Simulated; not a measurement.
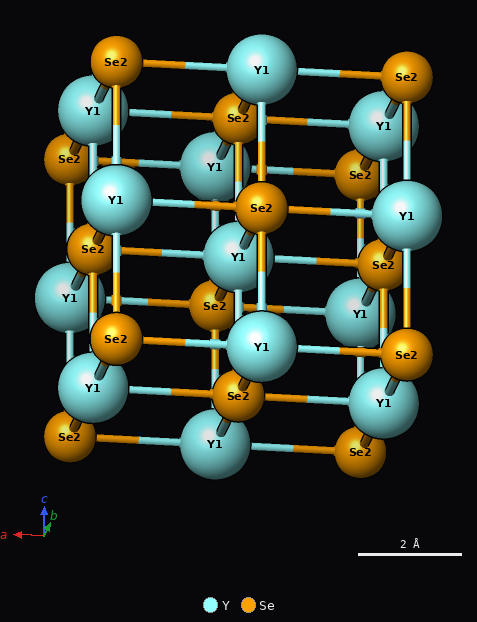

*The structure as given in the input (ball-and-stick view of the cell 4 times as large as that of the calculation, set on its symmetry axes, seen at an oblique angle; atoms are numbered from 1 in the order of the input). An atom can appear more than once, as a periodic image.*

# Run report: YSe, single-point calculation

- system: YSe (2 atoms in the cell)
- method: DFT, PBE, plane waves, PAW, no spin polarisation

The structure was built on a prototype by a generator; it need not be a known phase. Figures and captions count atoms from 1; the log counts them from 0 in places.

## The input
```yaml
crystal:
  lattice:
    - [0.0, 2.8750011342, 2.8750011342]
    - [2.8750011342, 0.0, 2.8750011342]
    - [2.8750011342, 2.8750011342, 0.0]
  atoms:
    - { symbol: "Y", position: [0.5, 0.5, 0.5] }
    - { symbol: Se, position: [0.0, 0.0, 0.0] }
basis:
  ecutwfc: "22.0 Ry"
  ecutrho_ratio: 4
kpoints:
  mp_grid: { grid: [8, 8, 8] }
hamiltonian:
  xc: pbe
scf:
  occupations: { method: gaussian, width: 0.05 }
  initial_density: { chi_scale: 0.0 }
output:
  forces: true
  stress: true
  write_density: true
  write_potential: true
  elf: true
  volumetric_format: npy
```

Run on 4 threads of Arm Neoverse V2, 24 GiB of memory available, shared host.

Launched with:
```bash
dft run input.yaml --threads 4 --pin off --max-ram 8192MiB --backend cpu --events-out ev --progress --plain --runs-dir out
```

## Log
```
Warning: basis.ecutwfc = 299.325248705868 eV is below the records' recommended 420 eV, and the density's cutoff is lower with it unless basis.ecutrho_ratio is high enough to keep the records' density cutoff: compare with a run at a higher cutoff
Warning: basis.ecutrho_ratio = 4 (ecutrho = 1197.300994823472 eV) is below the records' recommended 1680 eV
Engine: dft, aarch64-unknown-linux-gnu
Pseudopotentials: kind: paw
Pseudopotential: Y, paw, valence charge 11, recommended cutoff 420 eV (normal), Y.paw
Pseudopotential: Se, paw, valence charge 16, recommended cutoff 420 eV (normal), Se.paw
Functional definition: PBE
  parameter kappa = 0.804
  parameter beta = 0.06672455060314922
  exchange = pbe_x(kappa = kappa, mu = beta*pi^2/3)
  correlation = pbe_c(beta = beta)
Crystal: 2 atoms, lattice volume = 47.527 Å³
Basis set: ecut = 299.325248705868 eV, 537 PW (Γ), exchange–correlation on 48×48×48 points (8 copies of the dense FFT grid, shifted against one another)
Bands: 18, of which v1, the nominal top of the filled ones, is band 14 counted from 1 (13 counted from 0)
Symmetry: 48 space group operations
Space group: Fm-3m (ITA 225), of the structure as read, at distance tolerance 3.6e-5 Å
k-points: 29 of 512
Non-local potential: Y, projectors of the file, l = 0: 3, l = 1: 2, l = 2: 2, l = 3: 1
Non-local potential: Se, projectors of the file, l = 0: 2, l = 1: 2, l = 2: 3, l = 3: 1
PAW form: soft (Blöchl's): semilocal exchange-correlation on the pseudo side does not see the compensation charge
PAW one-centre angular grid: Y, 590 points (default); XC on 64 Gauss nodes
PAW one-centre angular grid: Se, 590 points (default); XC on 64 Gauss nodes
Initial density: superposition of atomic densities (chi_scale 0, normalization cell)
Initial wavefunctions: pseudopotential atomic-orbital guess
Functional: x = pbe(κ = 0.804, μ = 0.2195149727645171), c = pbe(β = 0.06672455060314922)
SCF iter   1: F=—  HF=-9321.362058 eV  |F-HF|=—  |Δ(HF+E_count)|=         —  Δρ=2.30e-2  dr2=4.12e-1  ethr=3.10e-3  ⟨swp⟩=5.8  Hψ=2202  notcnv=0
preconditioner: auto → Kerker (q_TF=auto, 2.483 Å⁻¹)  [metal: Δε(μ)=0.018 eV  Ē_g=9.226 eV  σ=0.050 eV  W_gap=0.20  n_scr=14 (ndim 8)  ℏωp=16.2 eV  f_vac=0.000  D(μ)=1.64/eV (n_scr^D=14)]
SCF iter   2: F=—  HF=-9321.290815 eV  |F-HF|=—  |Δ(HF+E_count)|=   7.12e-2  Δρ=1.36e-2  dr2=1.40e-1  ethr=1.53e-3  ⟨swp⟩=1.9  Hψ=801  notcnv=0  defer=7
SCF iter   3: F=—  HF=-9321.261807 eV  |F-HF|=—  |Δ(HF+E_count)|=   2.90e-2  Δρ=3.05e-3  dr2=5.16e-3  ethr=5.18e-4  ⟨swp⟩=2.1  Hψ=779  notcnv=0  defer=10
SCF iter   4: F=—  HF=-9321.261767 eV  |F-HF|=—  |Δ(HF+E_count)|=   3.96e-5  Δρ=1.40e-3  dr2=5.64e-4  ethr=1.91e-5  ⟨swp⟩=2.0  Hψ=1011  notcnv=0  defer=10
SCF iter   5: F=—  HF=-9321.262025 eV  |F-HF|=—  |Δ(HF+E_count)|=   2.58e-4  Δρ=2.64e-4  dr2=3.77e-5  ethr=2.09e-6  ⟨swp⟩=3.0  Hψ=907  notcnv=0  defer=10
SCF iter   6: F=—  HF=-9321.262047 eV  |F-HF|=—  |Δ(HF+E_count)|=   2.20e-5  Δρ=6.56e-5  dr2=2.62e-6  ethr=1.39e-7  ⟨swp⟩=2.0  Hψ=636  notcnv=0  defer=10
SCF iter   7: F=—  HF=-9321.262047 eV  |F-HF|=—  |Δ(HF+E_count)|=   5.11e-7  Δρ=1.62e-5  dr2=1.36e-7  ethr=9.69e-9  ⟨swp⟩=2.0  Hψ=617  notcnv=0  defer=10
SCF iter   8: F=-9321.262047 eV  HF=-9321.262047 eV  |F-HF|=3.84e-10  |Δ(HF+E_count)|=   3.41e-8  Δρ=2.25e-6  dr2=2.20e-9  ethr=3.70e-10  ⟨swp⟩=8.4  Hψ=2688  notcnv=0
SCF 1 converged in 8 iterations: F = -9321.262047 eV  dr2 = 2.20e-9
  greatest PAW one-centre occupation: 1.000 electrons in one spin orbital (limit 2), on the Se atom at site 1 (counted from 0), in its partial waves of l = 2
SCF converged after 8 iterations
Free energy (F): -9321.262047 eV
Harris-Foulkes:  -9321.262047 eV  (|F-HF|=3.84e-10)
Internal energy: -9321.259539 eV  (E = F + TS)
E sigma→0 (E₀):  -9321.260793 eV
Entropy (-TS):   -0.002508 eV (-1.254 meV/atom)
Fermi energy:    12.710915 eV
--- Per-component energies (eV) ---
  E_band       = -436.826274
  E_kinetic    = 427.374167
  E_local      = -2900.907619  (includes V_loc(G=0)·N_el)
  E_nonlocal   = -544.763824
  E_hartree    = 1359.613181
  E_xc         = -279.898590
  E_vxc        = -300.536807  (∫ρ·V_xc dr)
  E_paw        = -4738.053591  (= ΣΔE_a)
  E_vpaw       = 162.783080  (= ΣTr[D̂ρ^β])
  E_aug_tail   = 0.000779  (compensation charges beyond the density's cutoff)
  E_ewald      = -2644.624043
  E_smearing   = -0.002508  (= −TS)
  E_closure    = 0.000000  (closes the sum)
  Σ components = -9321.262047   (vs F -9321.262047, Δ=0.00e0)
--- Forces (eV/Å), atoms counted from 1 ---
  atom   1  Y      0.00000000    -0.00000000    -0.00000000
  atom   2  Se    -0.00000000     0.00000000    -0.00000000
  max |Σ_I F_I| component: 3.87e-29 eV/Å
--- Stress (GPa, compression-positive) ---
        0.914090       0.000000      -0.000000
        0.000000       0.914090       0.000000
        0.000000      -0.000000       0.914090
  P = ⅓ Tr σ = 0.9141 GPa (9.141 kbar)
--- Band table (eV; the first three rows and the last of 29) ---
  k-point 0: bands = ["-36.4183", "-36.4183", "-36.4073", "-36.4073", "-36.4073", "-30.9684", "-10.9331", "-10.9331", "-10.9331", "-2.4204", "9.6922", "9.6922", "9.6922", "12.5349", "12.5349", "12.5349", "13.2961", "13.2961"]
  k-point 1: bands = ["-36.4190", "-36.4190", "-36.4086", "-36.4079", "-36.4079", "-30.9661", "-10.9752", "-10.9356", "-10.9356", "-2.2836", "8.7874", "9.2663", "9.2663", "12.6699", "12.8082", "12.8082", "13.9726", "13.9726"]
  k-point 2: bands = ["-36.4197", "-36.4197", "-36.4086", "-36.4084", "-36.4084", "-30.9607", "-11.0733", "-10.9415", "-10.9415", "-1.9373", "7.3720", "8.5594", "8.5594", "12.9357", "13.4834", "13.4834", "15.4985", "15.4985"]
  k-point 28: bands = ["-36.4197", "-36.4194", "-36.4078", "-36.4076", "-36.4076", "-30.9472", "-11.0688", "-11.0688", "-11.0274", "-1.6366", "7.5816", "7.6666", "7.6666", "13.5500", "13.5500", "15.0052", "15.5768", "15.8678"]
```

## File rho_z.tsv
```
# z_ang	rho[e/angstrom^3]
# format = dft-planar-average/11
# lattice	0.000000000	2.875001134	2.875001134
# lattice	2.875001134	0.000000000	2.875001134
# lattice	2.875001134	2.875001134	0.000000000
# sites	2
# site	39	2.875001134	2.875001134	2.875001134
# site	34	0.000000000	0.000000000	0.000000000
0.000000	1.412600e0
0.169411	1.239613e0
0.338822	8.711539e-1
0.508233	5.522003e-1
0.677644	3.705704e-1
0.847055	2.948085e-1
1.016466	2.845984e-1
1.185877	3.172119e-1
1.355289	3.795679e-1
1.524700	4.534363e-1
1.694111	5.152729e-1
1.863522	5.512903e-1
2.032933	5.621930e-1
2.202344	5.512903e-1
2.371755	5.152729e-1
2.541166	4.534363e-1
2.710577	3.795679e-1
2.879988	3.172119e-1
3.049399	2.845984e-1
3.218810	2.948085e-1
3.388221	3.705704e-1
3.557632	5.522003e-1
3.727043	8.711539e-1
3.896455	1.239613e0
```

## File v_z.tsv
```
# z_ang	v_es[eV]	v_tot[eV]
# format = dft-planar-average/11
# xc	pbe
# density_cutoff_ev	1197.300994823472
# datasets	Y=:simpson_from_first_knot:soft	Se=:simpson_from_first_knot:soft
# lattice	0.000000000	2.875001134	2.875001134
# lattice	2.875001134	0.000000000	2.875001134
# lattice	2.875001134	2.875001134	0.000000000
# sites	2
# site	39	2.875001134	2.875001134	2.875001134
# site	34	0.000000000	0.000000000	0.000000000
0.000000	8.488835e0	-2.289326e0
0.169411	8.435908e0	-2.257551e0
0.338822	8.287495e0	-2.176918e0
0.508233	8.066465e0	-2.105525e0
0.677644	7.848195e0	-2.082546e0
0.847055	7.652739e0	-2.165094e0
1.016466	7.293777e0	-2.543378e0
1.185877	6.477957e0	-3.484326e0
1.355289	5.174611e0	-4.991585e0
1.524700	3.782883e0	-6.615854e0
1.694111	2.645644e0	-7.950645e0
1.863522	1.914255e0	-8.807813e0
2.032933	1.664335e0	-9.100662e0
2.202344	1.914255e0	-8.807813e0
2.371755	2.645644e0	-7.950645e0
2.541166	3.782883e0	-6.615854e0
2.710577	5.174611e0	-4.991585e0
2.879988	6.477957e0	-3.484326e0
3.049399	7.293777e0	-2.543378e0
3.218810	7.652739e0	-2.165094e0
3.388221	7.848195e0	-2.082546e0
3.557632	8.066465e0	-2.105525e0
3.727043	8.287495e0	-2.176918e0
3.896455	8.435908e0	-2.257551e0
```

## Key numbers

| quantity | value |
| --- | --- |
| outcome | converged |
| space group (tolerance 0.01 Å) | Fm-3m (225) |
| electrons treated | 27 |
| free energy | −9321.2620 eV |
| Fermi energy | 12.711 eV |
| pressure | 0.91 GPa |
| largest force (length of the vector) | under 0.001 eV/Å |
| wall time | 0.51 s (CPU time 1.4 s) |
| peak memory | 0.28 GiB |

## Notes

Settings chosen away from the usual ones: basis.ecutwfc = "22.0 Ry", scf.initial_density.chi_scale = 0.0. These settings are looser than, or depart from, a standard set-up, so the numbers are not reference values for this system. The program warns: the cutoff is below the recommended one.
